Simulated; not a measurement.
# How the atoms sit in AgF

AgF in the cubic space group F4̄3m, a = 5.322 Å. The picture shows the structure after relaxing cell and atoms with PBEsol.

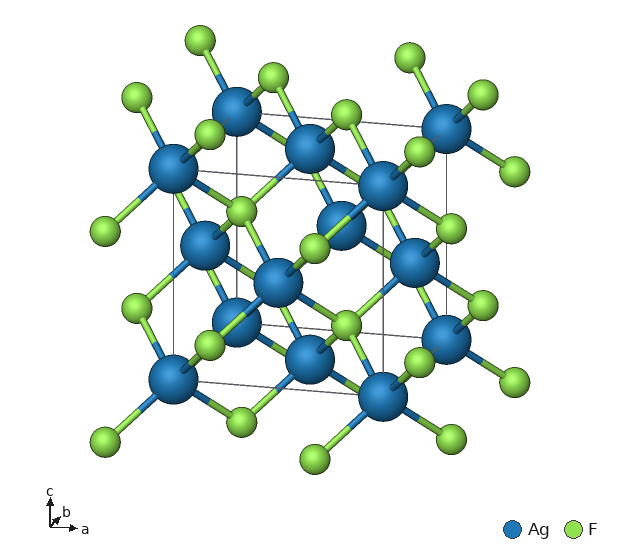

Thin lines mark the conventional cell. Atoms beyond the cell are drawn where they complete the neighbours of those inside.

**How many F atoms surround each Ag, and how are they arranged?** Four F, at the corners of a regular tetrahedron, 2.30 Å away.

**And seen from F: to which atoms is it bound?** To four Ag.

**Which formula do these two numbers give?** Each Ag has 4 bonds to F and each F has 4 to Ag, so there is 4/4 = 1 F for each Ag: AgF.

The structure was constructed for the calculation and doesn't come from an experiment.

The run (cell relaxation, PBEsol, AgF, 2 atoms, k-mesh 12×12×12, cutoff 420 eV) took 7 s on 4 threads of Arm Neoverse V2, shared host.
